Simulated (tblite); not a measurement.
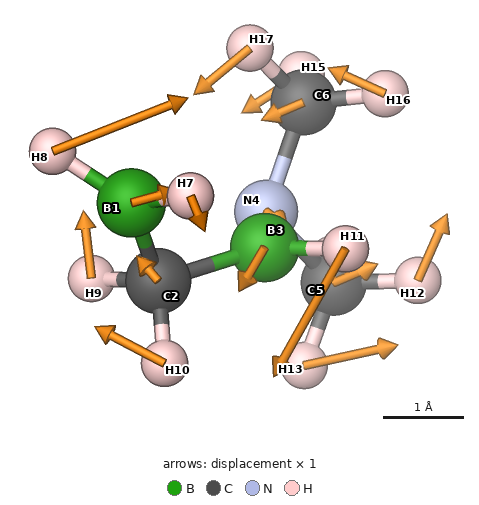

This is a relaxation of C$_{3}$H$_{11}$B$_{2}$N. The starting structure is drawn; orange arrows show the displacements, at their true length. The two geometries are superimposed by the best rigid fit.

The picture is a ball-and-stick view, seen from a free direction.

All numbers below come from GFN2-xTB geometry optimisation, gas phase (tblite). 

Question: Atoms of which element are displaced furthest, and by how much?

Answer: Hydrogen: up to 1.99 Å, against 0.71 Å for boron.

Question: What did the optimiser do to the structure, and how much energy did it gain?

Answer: The atom that moves furthest after the best rigid fit is an H atom (1.99 Å). By element the largest moves are H 1.99 Å, B 0.71 Å, C 0.69 Å, N 0.46 Å. Some distances before and after: B–N 1.542 → 1.383 Å, B–C 1.567 → 1.607 Å, B–C 1.594 → 1.555 Å, C–H 1.122 → 1.084 Å. Among the angles between lasting bonds that change: B–N–C 110.4° → 125.9°, B–N–C 110.1° → 123.1°, B–C–H 108.7° → 113.3°. Among other motions, groups turn about B–C by about 35°, B–C by about 25°. Over 129 geometry steps the energy falls by 131.0 kJ/mol.

Run time: the GFN2-xTB geometry optimisation behind this (17 atoms in its input) took 0.67 s on one thread of Arm Neoverse V1, with a peak memory of 0.18 GiB. The host was shared with other jobs, which can slow a run.
